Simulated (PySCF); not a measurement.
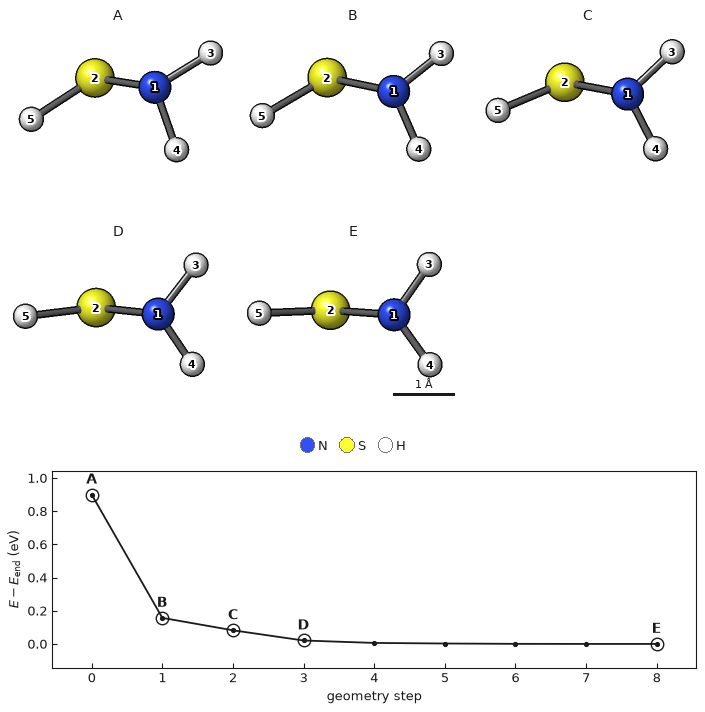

Frames of a relaxation of NH$_{3}$S, marked on the history of the run. Style: ball-and-stick. Shown at a tilt.

The start comes from MMFF94s. Its atoms were then displaced at random by about 0.03 Å.

These are results of PBE0-D3(BJ)/def2-SVP geometry optimisation, gas phase in PySCF, not measurements. 

### What happens along the run?

The largest move after the best rigid fit is that of H5, 0.39 Å. Largest moves by element: H 0.39 Å, S 0.30 Å, N 0.20 Å. Among the contacts that change: N1–S2 1.565 → 1.714 Å, N1–H4 1.091 → 1.017 Å, N1–H3 1.081 → 1.017 Å, S2–H5 1.338 → 1.356 Å. Among the angles between lasting bonds that change: H3–N1–H4 102.5° → 109.4°, S2–N1–H3 116.8° → 110.8°, S2–N1–H4 107.7° → 110.8°. Among other motions, groups turn about N1–S2 by about 50°. Over 8 geometry steps the energy falls by 0.900 eV. Cost: 3.1 s on 1 thread of Intel(R) Xeon(R) 6975P-C, on a shared host. From step 0 to 1: H4 moves most (0.12 Å), energy −0.743 eV. From step 1 to 2: S and H atoms move most (0.10 Å), energy −0.075 eV. From step 2 to 3: H5 moves most (0.17 Å), energy −0.061 eV. From step 3 to 8: H5 moves most (0.05 Å), energy −0.021 eV.

```
step  E − E(0), eV
   0        0.0000
   1       -0.7429
   2       -0.8179
   3       -0.8793
   4       -0.8940
   5       -0.8975
   6       -0.8995
   7       -0.9001
   8       -0.9001
```
